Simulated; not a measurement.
**Au3S: structure types compared**

Aim: relax 2 candidate structures of Au3S by the same steps and rank them by energy.

Method: DFT PBE, scalar-relativistic, plane waves, PAW.

3 further runs of the same task are left out: 3 set aside as unsound or not needed.

**1. The structure to begin with**

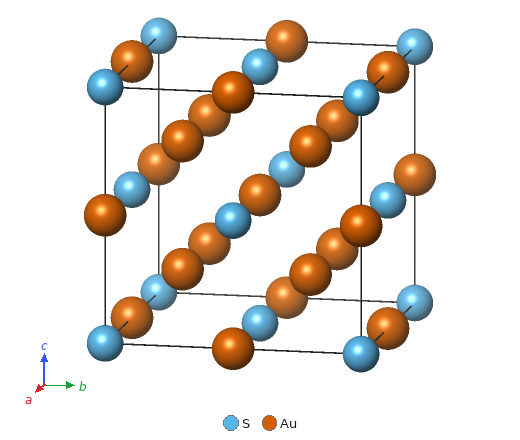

Start, viewed slightly off an axis; sulfur blue, gold orange. Atoms on the faces are drawn again on the opposite ones. The cell drawn here is the conventional one.

Structure file:

```
S Au
1.0
     0.00000    3.51904    3.51904
     3.51904    0.00000    3.51904
     3.51904    3.51904    0.00000
S Au
1 3
Direct
  0.00000 0.00000 0.00000
  0.50000 0.50000 0.50000
  0.25000 0.25000 0.25000
  0.75000 0.75000 0.75000
```

This is candidate A: BiF3 (D0_3) type (Fm-3m, No. 225).

**2. A first look at the start (candidate A)**

Contents of input.yaml:

```yaml
crystal:
  lattice:
    - [0.0, 3.5190404741, 3.5190404741]
    - [3.5190404741, 0.0, 3.5190404741]
    - [3.5190404741, 3.5190404741, 0.0]
  atoms:
    - { symbol: S, position: [0.0, 0.0, 0.0] }
    - { symbol: Au, position: [0.5, 0.5, 0.5] }
    - { symbol: Au, position: [0.25, 0.25, 0.25] }
    - { symbol: Au, position: [0.75, 0.75, 0.75] }
basis:
  ecutwfc: 420
kpoints:
  mp_grid: { grid: [4, 4, 4] }
hamiltonian:
  xc: pbe
scf:
  occupations: { method: gaussian, width: 0.1 }
  lower_state_search: "off"
output:
  forces: true
  stress: true
  eigenvalues: true
```

Started as:

```
dft run input.yaml --threads 1 --pin off --max-ram 2560MiB --backend cpu --events-out ev --progress --plain --runs-dir out
```

The log of the run, shortened:

```text
[...]
SCF converged after 7 iterations
Free energy (F): -40347.717333 eV
[...]
E sigma→0 (E₀):  -40347.702934 eV
Entropy (-TS):   -0.028798 eV (-7.200 meV/atom)
Fermi energy:    11.942684 eV
[...]
--- Forces (eV/Å), atoms counted from 1 ---
  atom   1  S     -0.00000000     0.00000000     0.00000000
  atom   2  Au     0.00000000     0.00000000     0.00000000
  atom   3  Au     0.00000000     0.00000000     0.00000000
  atom   4  Au    -0.00000000     0.00000000    -0.00000000
[...]
--- Stress (GPa, compression-positive) ---
      -11.927301       0.000000      -0.000000
        0.000000     -11.927301      -0.000000
        0.000000       0.000000     -11.927301
  P = ⅓ Tr σ = -11.9273 GPa (-119.273 kbar)
--- Band table (eV; the first three rows and the last of 8) ---
[...]
```

It took 2.3 s on 1 thread of Intel Xeon Platinum 8488C (Sapphire Rapids), shared host; peak memory 0.37 GiB.

From the probe: pressure -11.9 GPa, largest force 0.00 eV/Å, gap on this mesh none (metal). Stress or forces are large, so a loose relaxation on a coarse mesh comes first.

**3. Rough relaxation on the coarse mesh (candidate A)**

Changes to input.yaml since step 2:

```diff
@@ -23 +23,6 @@
   eigenvalues: true
+relax:
+  adjacent_minimum: "off"
+  f_tol: 0.04
+  max_steps: 70
+  cell: { stress_tol: 0.4 }
```

Started as:

```
dft run input.yaml --threads 1 --pin off --max-ram 2560MiB --backend cpu --events-out ev --progress --plain --runs-dir out
```

The log of the run:

```text
Warning: RAYON_NUM_THREADS=1 ignored (pool sized by the plan → 1); use --threads N
Engine: dft, x86_64-unknown-linux-gnu
Pseudopotentials: kind: paw
Pseudopotential: S, paw, valence charge 6, recommended cutoff 420 eV (normal), S.paw
Pseudopotential: Au, paw, valence charge 19, recommended cutoff 420 eV (normal), Au.paw
Functional definition: PBE
  parameter kappa = 0.804
  parameter beta = 0.06672455060314922
  exchange = pbe_x(kappa = kappa, mu = beta*pi^2/3)
  correlation = pbe_c(beta = beta)
Crystal: 4 atoms, lattice volume = 87.157 Å³
Basis set: ecut = 420 eV, 1687 PW (Γ), exchange–correlation on 72×72×72 points (8 copies of the dense FFT grid, shifted against one another)
Bands: 38, of which v1, the nominal top of the filled ones, is band 32 counted from 1 (31 counted from 0)
Symmetry: 48 space group operations
Space group: Fm-3m (ITA 225), of the structure as read, at distance tolerance 4.4e-5 Å
k-points: 8 of 64
Non-local potential: S, projectors of the file, l = 0: 2, l = 1: 2, l = 2: 2
Non-local potential: Au, projectors of the file, l = 0: 3, l = 1: 2, l = 2: 2, l = 3: 1
PAW form: soft (Blöchl's): semilocal exchange-correlation on the pseudo side does not see the compensation charge
PAW one-centre angular grid: S, 110 points (default); XC on 64 Gauss nodes
PAW one-centre angular grid: Au, 590 points (default); XC on 64 Gauss nodes
Initial density: superposition of atomic densities (neutral atoms: chi_scale 0, normalization atom), corrected by the library's trained network
Initial wavefunctions: pseudopotential atomic-orbital guess
Functional: x = pbe(κ = 0.804, μ = 0.2195149727645171), c = pbe(β = 0.06672455060314922)
SCF iter   1: F=—  HF=-40347.721272 eV  |F-HF|=—  |Δ(HF+E_count)|=         —  Δρ=4.56e-3  dr2=2.98e-2  ethr=1.77e-3  ⟨swp⟩=5.5  Hψ=1032  notcnv=0
preconditioner: auto → Resta (q_TF=auto, 2.585 Å⁻¹)  ε∞=11.3  [insulator: Δε(μ)=0.199 eV  Ē_g=7.740 eV  σ=0.100 eV  W_gap=0.70  n_scr=26 (ndim 8)  ℏωp=24.8 eV  f_vac=0.000  D(μ)=5.50/eV (n_scr^D=58)  ε∞_Penn≈11.3]
SCF iter   2: F=—  HF=-40347.717621 eV  |F-HF|=—  |Δ(HF+E_count)|=   3.65e-3  Δρ=1.86e-3  dr2=2.98e-3  ethr=4.73e-5  ⟨swp⟩=1.5  Hψ=376  notcnv=0
SCF iter   3: F=—  HF=-40347.717300 eV  |F-HF|=—  |Δ(HF+E_count)|=   3.22e-4  Δρ=5.88e-4  dr2=1.90e-4  ethr=4.73e-6  ⟨swp⟩=2.0  Hψ=430  notcnv=0
SCF iter   4: F=—  HF=-40347.717332 eV  |F-HF|=—  |Δ(HF+E_count)|=   3.24e-5  Δρ=1.83e-4  dr2=2.11e-5  ethr=3.02e-7  ⟨swp⟩=2.4  Hψ=480  notcnv=0
SCF iter   5: F=—  HF=-40347.717333 eV  |F-HF|=—  |Δ(HF+E_count)|=   4.40e-7  Δρ=4.22e-5  dr2=9.24e-7  ethr=3.34e-8  ⟨swp⟩=2.5  Hψ=439  notcnv=0
SCF iter   6: F=—  HF=-40347.717333 eV  |F-HF|=—  |Δ(HF+E_count)|=   7.03e-7  Δρ=1.26e-5  dr2=1.40e-7  ethr=1.59e-10  ⟨swp⟩=8.8  Hψ=1298  notcnv=0
SCF iter   7: F=-40347.717333 eV  HF=-40347.717333 eV  |F-HF|=3.64e-9  |Δ(HF+E_count)|=   5.36e-9  Δρ=3.22e-6  dr2=6.74e-9  ethr=1.59e-10  ⟨swp⟩=4.4  Hψ=1022  notcnv=0
SCF 1 converged in 7 iterations: F = -40347.717333 eV  dr2 = 6.74e-9
relax step   1: F+E_penalty+E_count = -40347.71733337 eV  Δ(F+E_penalty+E_count) = +0.000e0 eV  max|allowed force component| = 1.619e-17 eV/Å  Δτ_max = 0.0000 Å  P = -11.927 GPa  Ω = 87.157 Å³  (7 SCF iters, dr2 threshold 1.00e-7 eV, accepted)
Crystal: 4 atoms, lattice volume = 75.022 Å³
Basis set: ecut = 420 eV, 1459 PW (Γ), exchange–correlation on 72×72×72 points (8 copies of the dense FFT grid, shifted against one another)
Initial density: handed on by an earlier stage of this run
Initial wavefunctions: those handed on with the density
iter 1 solved again at ethr=2.26e-4 eV; its pass at ethr=3.10e-3 eV (dr2=1.42e-1 eV) is discarded
SCF iter   1: F=—  HF=-40348.398774 eV  |F-HF|=—  |Δ(HF+E_count)|=         —  Δρ=1.18e-2  dr2=1.49e-1  ethr=2.26e-4  ⟨swp⟩=1.0  Hψ=1369  notcnv=0
preconditioner: auto → Kerker (q_TF=auto, 2.650 Å⁻¹)  [metal: Δε(μ)=0.076 eV  Ē_g=8.574 eV  σ=0.100 eV  W_gap=0.39  n_scr=14 (ndim 8)  ℏωp=26.8 eV  f_vac=0.000  D(μ)=6.35/eV (n_scr^D=64)]
SCF iter   2: F=—  HF=-40348.367521 eV  |F-HF|=—  |Δ(HF+E_count)|=   3.13e-2  Δρ=4.25e-3  dr2=1.45e-2  ethr=2.26e-4  ⟨swp⟩=2.5  Hψ=439  notcnv=0
SCF iter   3: F=—  HF=-40348.364612 eV  |F-HF|=—  |Δ(HF+E_count)|=   2.91e-3  Δρ=1.66e-3  dr2=1.29e-3  ethr=2.29e-5  ⟨swp⟩=2.1  Hψ=383  notcnv=0
SCF iter   4: F=—  HF=-40348.364793 eV  |F-HF|=—  |Δ(HF+E_count)|=   1.82e-4  Δρ=2.91e-4  dr2=3.56e-5  ethr=2.05e-6  ⟨swp⟩=2.4  Hψ=525  notcnv=0
SCF iter   5: F=—  HF=-40348.364830 eV  |F-HF|=—  |Δ(HF+E_count)|=   3.71e-5  Δρ=6.91e-5  dr2=3.99e-6  ethr=5.66e-8  ⟨swp⟩=2.0  Hψ=462  notcnv=0
SCF iter   6: F=—  HF=-40348.364831 eV  |F-HF|=—  |Δ(HF+E_count)|=   4.21e-7  Δρ=2.34e-5  dr2=5.00e-7  ethr=6.33e-9  ⟨swp⟩=2.5  Hψ=533  notcnv=0
SCF iter   7: F=-40348.364831 eV  HF=-40348.364831 eV  |F-HF|=8.35e-9  |Δ(HF+E_count)|=   1.74e-8  Δρ=5.31e-6  dr2=1.28e-8  ethr=6.35e-10  ⟨swp⟩=4.8  Hψ=1024  notcnv=0
SCF 2 converged in 7 iterations: F = -40348.364831 eV  dr2 = 1.28e-8
relax step   2: F+E_penalty+E_count = -40348.36483054 eV  Δ(F+E_penalty+E_count) = -6.475e-1 eV  max|allowed force component| = 1.295e-16 eV/Å  Δτ_max = 0.0000 Å  P = -3.520 GPa  Ω = 75.022 Å³  energy of the carried Pulay correction = +2.642e-3 eV  (7 SCF iters, dr2 threshold 4.00e-7 eV, accepted)
Crystal: 4 atoms, lattice volume = 70.897 Å³
Basis set: ecut = 420 eV, 1411 PW (Γ), exchange–correlation on 72×72×72 points (8 copies of the dense FFT grid, shifted against one another)
iter 1 solved again at ethr=3.52e-5 eV; its pass at ethr=3.10e-3 eV (dr2=2.22e-2 eV) is discarded
SCF iter   1: F=—  HF=-40348.390385 eV  |F-HF|=—  |Δ(HF+E_count)|=         —  Δρ=4.74e-3  dr2=2.30e-2  ethr=3.52e-5  ⟨swp⟩=1.0  Hψ=1467  notcnv=0
preconditioner: auto → none  [insulator: Δε(μ)=0.097 eV  Ē_g=8.996 eV  σ=0.100 eV  W_gap=0.50  n_scr=14 (ndim 8)  ℏωp=27.5 eV  f_vac=0.000  D(μ)=5.85/eV (n_scr^D=64)  ε∞_Penn≈10.4]
SCF iter   2: F=—  HF=-40348.385426 eV  |F-HF|=—  |Δ(HF+E_count)|=   4.96e-3  Δρ=1.50e-3  dr2=1.77e-3  ethr=3.52e-5  ⟨swp⟩=2.5  Hψ=436  notcnv=0
SCF iter   3: F=—  HF=-40348.385064 eV  |F-HF|=—  |Δ(HF+E_count)|=   3.62e-4  Δρ=3.75e-4  dr2=8.49e-5  ethr=2.81e-6  ⟨swp⟩=1.6  Hψ=316  notcnv=0
SCF iter   4: F=—  HF=-40348.385086 eV  |F-HF|=—  |Δ(HF+E_count)|=   2.22e-5  Δρ=5.35e-5  dr2=9.97e-7  ethr=1.35e-7  ⟨swp⟩=2.1  Hψ=436  notcnv=0
iter 5 did not close the SCF: its close was put off for the readings that it lacked (scf_convergence_deferred on its scf_iter line)
SCF iter   5: F=-40348.385087 eV  HF=-40348.385087 eV  |F-HF|=6.47e-9  |Δ(HF+E_count)|=   6.09e-7  Δρ=7.42e-6  dr2=2.29e-8  ethr=1.58e-9  ⟨swp⟩=2.0  Hψ=513  notcnv=0
SCF iter   6: F=-40348.385087 eV  HF=-40348.385087 eV  |F-HF|=2.23e-9  |Δ(HF+E_count)|=   3.25e-9  Δρ=1.80e-6  dr2=2.64e-9  ethr=3.63e-11  ⟨swp⟩=1.5  Hψ=898  notcnv=0
SCF 3 converged in 6 iterations: F = -40348.385087 eV  dr2 = 2.64e-9
relax step   3: F+E_penalty+E_count = -40348.38508697 eV  Δ(F+E_penalty+E_count) = -2.026e-2 eV  max|allowed force component| = 1.527e-16 eV/Å  Δτ_max = 0.0000 Å  P = +2.426 GPa  Ω = 70.897 Å³  energy of the carried Pulay correction = +3.632e-3 eV  (6 SCF iters, dr2 threshold 4.00e-7 eV, accepted)
Crystal: 4 atoms, lattice volume = 72.524 Å³
iter 1 solved again at ethr=5.25e-6 eV; its pass at ethr=3.10e-3 eV (dr2=3.31e-3 eV) is discarded
SCF iter   1: F=—  HF=-40348.396449 eV  |F-HF|=—  |Δ(HF+E_count)|=         —  Δρ=1.88e-3  dr2=3.86e-3  ethr=5.25e-6  ⟨swp⟩=1.6  Hψ=1380  notcnv=0
preconditioner: auto → none  [insulator: Δε(μ)=0.117 eV  Ē_g=8.887 eV  σ=0.100 eV  W_gap=0.53  n_scr=14 (ndim 8)  ℏωp=27.2 eV  f_vac=0.000  D(μ)=6.25/eV (n_scr^D=64)  ε∞_Penn≈10.4]
SCF iter   2: F=—  HF=-40348.395622 eV  |F-HF|=—  |Δ(HF+E_count)|=   8.27e-4  Δρ=6.00e-4  dr2=2.93e-4  ethr=5.25e-6  ⟨swp⟩=2.4  Hψ=439  notcnv=0
SCF iter   3: F=—  HF=-40348.395573 eV  |F-HF|=—  |Δ(HF+E_count)|=   4.85e-5  Δρ=1.48e-4  dr2=1.33e-5  ethr=4.66e-7  ⟨swp⟩=1.8  Hψ=316  notcnv=0
iter 4 did not close the SCF: its close was put off for the readings that it lacked (scf_convergence_deferred on its scf_iter line)
SCF iter   4: F=-40348.395572 eV  HF=-40348.395572 eV  |F-HF|=2.66e-9  |Δ(HF+E_count)|=   9.90e-7  Δρ=2.41e-5  dr2=2.37e-7  ethr=2.10e-8  ⟨swp⟩=2.2  Hψ=470  notcnv=0
iter 5 did not close the SCF: its close was put off for the readings that it lacked (scf_convergence_deferred on its scf_iter line)
SCF iter   5: F=-40348.395572 eV  HF=-40348.395572 eV  |F-HF|=1.41e-9  |Δ(HF+E_count)|=   1.01e-7  Δρ=3.27e-6  dr2=5.08e-9  ethr=3.75e-10  ⟨swp⟩=2.0  Hψ=468  notcnv=0
SCF iter   6: F=-40348.395572 eV  HF=-40348.395572 eV  |F-HF|=4.80e-10  |Δ(HF+E_count)|=  5.46e-10  Δρ=8.22e-7  dr2=5.56e-10  ethr=8.07e-12  ⟨swp⟩=1.4  Hψ=869  notcnv=0
SCF 4 converged in 6 iterations: F = -40348.395572 eV  dr2 = 5.56e-10
relax step   4: F+E_penalty+E_count = -40348.39557218 eV  Δ(F+E_penalty+E_count) = -1.049e-2 eV  max|allowed force component| = 2.035e-16 eV/Å  Δτ_max = 0.0000 Å  P = -0.212 GPa  Ω = 72.524 Å³  energy of the carried Pulay correction = +3.236e-3 eV  (6 SCF iters, dr2 threshold 4.00e-7 eV, accepted)
Basis set: ecut = 420 eV, 1411 PW (Γ), exchange–correlation on 64×64×64 points (8 copies of the dense FFT grid, shifted against one another)
Initial wavefunctions: pseudopotential atomic-orbital guess (no wavefunctions were taken with the density)
iter 1 solved again at ethr=3.74e-8 eV; its pass at ethr=3.10e-3 eV (dr2=2.36e-5 eV) is discarded
SCF iter   1: F=—  HF=-40348.392496 eV  |F-HF|=—  |Δ(HF+E_count)|=         —  Δρ=3.75e-4  dr2=1.51e-5  ethr=3.74e-8  ⟨swp⟩=3.0  Hψ=1829  notcnv=0
preconditioner: auto → none  [insulator: Δε(μ)=0.124 eV  Ē_g=8.875 eV  σ=0.100 eV  W_gap=0.55  n_scr=14 (ndim 8)  ℏωp=27.2 eV  f_vac=0.000  D(μ)=6.16/eV (n_scr^D=64)  ε∞_Penn≈10.4]
SCF iter   2: F=—  HF=-40348.392483 eV  |F-HF|=—  |Δ(HF+E_count)|=   1.29e-5  Δρ=1.77e-4  dr2=2.98e-6  ethr=2.40e-8  ⟨swp⟩=2.1  Hψ=559  notcnv=0
SCF iter   3: F=—  HF=-40348.392463 eV  |F-HF|=—  |Δ(HF+E_count)|=   1.96e-5  Δρ=2.64e-5  dr2=1.24e-7  ethr=4.74e-9  ⟨swp⟩=2.6  Hψ=570  notcnv=0
SCF iter   4: F=—  HF=-40348.392463 eV  |F-HF|=—  |Δ(HF+E_count)|=   1.39e-7  Δρ=5.38e-6  dr2=5.32e-9  ethr=1.97e-10  ⟨swp⟩=2.5  Hψ=582  notcnv=0
iter 5 did not close the SCF: its close was put off for the readings that it lacked (scf_convergence_deferred on its scf_iter line)
SCF iter   5: F=-40348.392463 eV  HF=-40348.392463 eV  |F-HF|=2.11e-10  |Δ(HF+E_count)|=   9.25e-9  Δρ=5.36e-7  dr2=2.23e-10  ethr=8.45e-12  ⟨swp⟩=2.0  Hψ=447  notcnv=0
SCF iter   6: F=-40348.392463 eV  HF=-40348.392463 eV  |F-HF|=1.46e-11  |Δ(HF+E_count)|=  5.09e-11  Δρ=1.01e-7  dr2=5.57e-12  ethr=1.00e-12  ⟨swp⟩=2.1  Hψ=927  notcnv=0
SCF 5 converged in 6 iterations: F = -40348.392463 eV  dr2 = 5.57e-12
relax step   5: F+E_penalty+E_count = -40348.39246324 eV  Δ(F+E_penalty+E_count) = +3.109e-3 eV  max|allowed force component| = 8.327e-17 eV/Å  Δτ_max = 0.0000 Å  P = -0.222 GPa  Ω = 72.524 Å³  stress off target by 2.22e-1 GPa  SCF on the basis re-selected at this cell (its energy is not comparable with the rows above)  (6 SCF iters)
basis re-selected at this cell: Δ(F+E_penalty+E_count) = +3.109e-3 eV, ΔP = -0.010 GPa vs the last step (what re-selecting the basis moved, of the pressure what is left beyond the Pulay correction that the steps carried, after the strain that the cell walked since its last selection, with what the two solves' SCF thresholds leave and, on support functions, any second-order correction that the steps lacked; it is no measure of the basis error at this ecutwfc). The dense FFT grid was sized anew with the basis: this SCF ran on 32×32×32 points, the steps before it on 36×36×36, so part of this shift can come from that change (see relax.cell in the input reference). This SCF's stress stands 2.22e-1 GPa from its target on what of the cell is left free (relax.cell.stress_tol is 4.00e-1 GPa) and its largest allowed force component is 8.33e-17 eV/Å (relax.f_tol is 4.00e-2 eV/Å): within both
SCF converged after 6 iterations
Free energy (F): -40348.392463 eV
Harris-Foulkes:  -40348.392463 eV  (|F-HF|=1.46e-11)
Internal energy: -40348.361659 eV  (E = F + TS)
E sigma→0 (E₀):  -40348.377061 eV
Entropy (-TS):   -0.030804 eV (-7.701 meV/atom)
Fermi energy:    15.759436 eV
--- Per-component energies (eV) ---
  E_band       = -800.733469
  E_kinetic    = 1916.986629
  E_local      = -6342.681802  (includes V_loc(G=0)·N_el)
  E_nonlocal   = 254.483186
  E_hartree    = 2685.342244
  E_xc         = -777.774091
  E_vxc        = -908.604438  (∫ρ·V_xc dr)
  E_paw        = -29721.638928  (= ΣΔE_a)
  E_vpaw       = -1091.605991  (= ΣTr[D̂ρ^β])
  E_aug_tail   = 0.004408  (compensation charges beyond the density's cutoff)
  E_ewald      = -8363.083306
  E_smearing   = -0.030804  (= −TS)
  E_closure    = 0.000000  (closes the sum)
  Σ components = -40348.392463   (vs F -40348.392463, Δ=0.00e0)
--- Forces (eV/Å), atoms counted from 1 ---
  atom   1  S     -0.00000000    -0.00000000     0.00000000
  atom   2  Au     0.00000000    -0.00000000    -0.00000000
  atom   3  Au     0.00000000    -0.00000000    -0.00000000
  atom   4  Au    -0.00000000     0.00000000     0.00000000
  max |Σ_I F_I| component: 5.55e-17 eV/Å
--- Stress (GPa, compression-positive) ---
       -0.221762       0.000000       0.000000
        0.000000      -0.221762       0.000000
        0.000000       0.000000      -0.221762
  P = ⅓ Tr σ = -0.2218 GPa (-2.218 kbar)
--- Band table (eV; the first three rows and the last of 8) ---
  k-point 0: bands = ["-89.0330", "-89.0155", "-89.0143", "-40.5313", "-40.5313", "-40.5313", "-40.4866", "-40.4866", "-40.4866", "-40.4313", "-40.4313", "-40.4313", "2.5788", "10.3086", "10.3086", "10.3086", "10.5559", "10.5559", "10.6646", "11.4626", "11.4626", "11.4626", "13.4311", "13.4311", "13.4311", "13.4759", "13.4759", "13.6234", "13.6234", "15.4580", "15.4580", "15.4580", "19.0941", "20.7682", "20.7682", "20.7682", "22.9701", "22.9701"]
  k-point 1: bands = ["-89.0322", "-89.0157", "-89.0149", "-40.5372", "-40.5372", "-40.5321", "-40.4817", "-40.4817", "-40.4750", "-40.4423", "-40.4302", "-40.4302", "2.8135", "9.1777", "10.1969", "10.1969", "11.0445", "11.0445", "11.1656", "11.5186", "11.5186", "12.4925", "12.7992", "12.8274", "12.8274", "13.4052", "13.4052", "13.6240", "13.6240", "15.3666", "15.6483", "15.6483", "17.2061", "20.2365", "20.2365", "20.3338", "23.4973", "23.4973"]
  k-point 2: bands = ["-89.0313", "-89.0161", "-89.0154", "-40.5421", "-40.5421", "-40.5259", "-40.4781", "-40.4780", "-40.4780", "-40.4456", "-40.4290", "-40.4290", "3.0626", "8.8392", "10.2991", "10.2991", "10.9606", "11.0967", "11.0967", "11.9757", "11.9757", "12.3403", "12.3403", "12.4806", "13.3477", "13.3477", "13.3703", "13.3703", "13.5883", "13.7740", "15.7816", "15.7816", "17.6137", "19.7168", "19.7168", "20.7150", "23.7031", "25.2515"]
  k-point 7: bands = ["-89.0306", "-89.0161", "-89.0161", "-40.5548", "-40.5313", "-40.5313", "-40.4892", "-40.4670", "-40.4670", "-40.4400", "-40.4400", "-40.4275", "3.1502", "9.6702", "9.6702", "10.5133", "10.9739", "11.1907", "11.5893", "11.5893", "11.9280", "11.9280", "11.9517", "12.6488", "13.0181", "13.1855", "13.2770", "13.2770", "13.8477", "13.8477", "14.1723", "17.7672", "18.2757", "18.4115", "18.4115", "22.9641", "22.9641", "25.4764"]
--- Relaxed structure (4 steps of the walk, 4 accepted, 1 SCFs on fresh bases) ---
  F+E_penalty+E_count = -40348.39246324 eV   max|allowed force component| = 8.327e-17 eV/Å   (the final SCF, on the basis selected at the relaxed cell)
  cell:  # Å, volume = 72.5239 Å³
    - [6.337368965913891e-34, 3.3099162539002944, 3.3099162539002944]
    - [3.3099162539002944, -2.2610713395974184e-34, 3.3099162539002944]
    - [3.3099162539002944, 3.3099162539002944, -3.471222197410121e-34]
  atoms:
    - { symbol: S, position: [5.178573730149718e-34, -3.2744662570576517e-34, -3.1276675521710625e-34] }
    - { symbol: Au, position: [0.5, 0.5, 0.5] }
    - { symbol: Au, position: [0.25, 0.25, 0.25] }
    - { symbol: Au, position: [0.7499999999999999, 0.7499999999999999, 0.7499999999999999] }
```

Run time: 8.1 s. Hardware: 1 thread of Intel Xeon Platinum 8488C (Sapphire Rapids), shared host; peak memory 0.39 GiB.

The steps of the relaxation:

```
step  E - E(step 1) (eV/cell)  largest force component (eV/Å)  pressure (GPa)  volume (Å³)
   1                   0.0000                          0.0000          -11.93        87.16
   2                  -0.6475                          0.0000           -3.52        75.02
   3                  -0.6678                          0.0000            2.43        70.90
   4                  -0.6782                          0.0000           -0.21        72.52
   5                  -0.6751                          0.0000           -0.22        72.52
```

Step 1 is the start. Step 5 repeats the geometry before it on a plane-wave basis chosen anew for that cell, so its energy need not be comparable with the rows above.

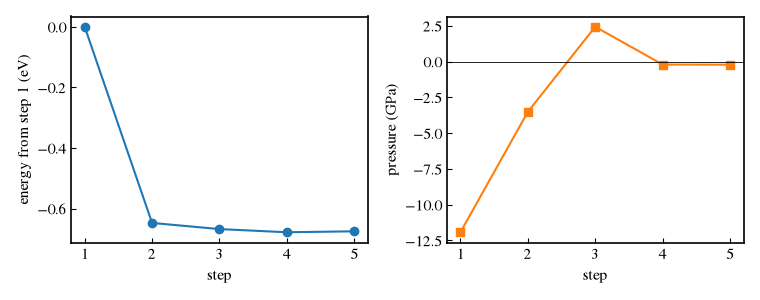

Energy and pressure along the relaxation.

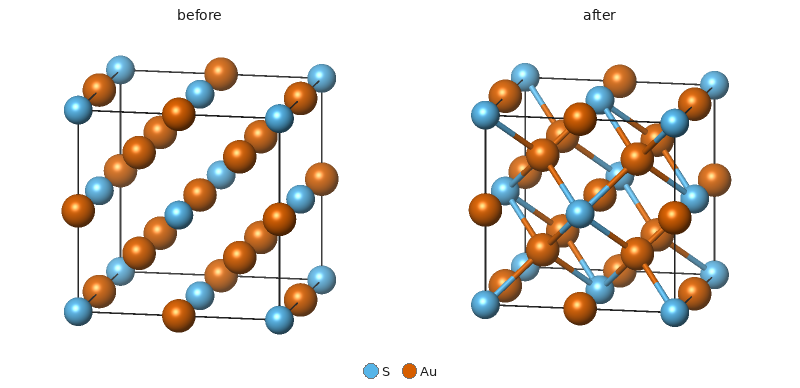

Before and after, at one scale.

Lengths and angles in the start's conventional setting:

|  | before | after | change |
| --- | --- | --- | --- |
| a (Å) | 7.038 | 6.620 | -5.9 % |
| b (Å) | 7.038 | 6.620 | -5.9 % |
| c (Å) | 7.038 | 6.620 | -5.9 % |
| volume (Å³/atom) | 21.79 | 18.13 | -16.8 % |
| shortest distance (Å) | 3.048 | 2.866 | -5.9 % |
| space group (0.01 Å) | Fm-3m | Fm-3m | same |

The run keeps the 48 symmetry operations of the start, so it could not have lowered the symmetry.

(Continued in part 2 of 4.)
